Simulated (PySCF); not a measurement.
**Single-point calculation, with input and output: HF (charge +1)**

System: HF, charge +1, multiplicity 6.
Method: ROKS-pw91/minao (PySCF 2.14.0).

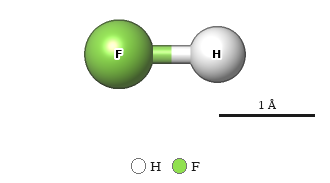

**Figure 1.** The structure as given in the input (ball-and-stick view, seen on its broad side). Bond lengths as drawn: F–H 1.03 Å.

The input:
```python
from pyscf import gto, dft

mol = gto.M(
    atom='H 0 0 0; F 0 0 1.035',
    basis='minao',
    charge=1,
    spin=5,
    verbose=3,
)
mf = dft.ROKS(mol, xc='pw91')
mf = mf.density_fit(auxbasis='def2-universal-jkfit')
mf.kernel()
mf.analyze()
print('orbital energies (hartree):', mf.mo_energy[..., max(0, mol.nelec[1]-3):mol.nelec[0]+3].round(4))
```

Launch command:
```bash
OMP_NUM_THREADS=1 python input.py
```

The program's output:
```
RuntimeError: Failed to assign mo_occ. Nocc (7) > Nmo (6)
```

What the run reported:

| quantity | value |
| --- | --- |
| outcome | refused by the program |
| hardware | 1 CPU thread, shared host |

The program refused the input: “Failed to assign mo_occ. Nocc (7) > Nmo (6)”

The PySCF run behind this (2 atoms in its input) lasted 0.77 s of wall time on one thread of Intel Xeon 6975P-C. The machine was shared, so the time is rough.
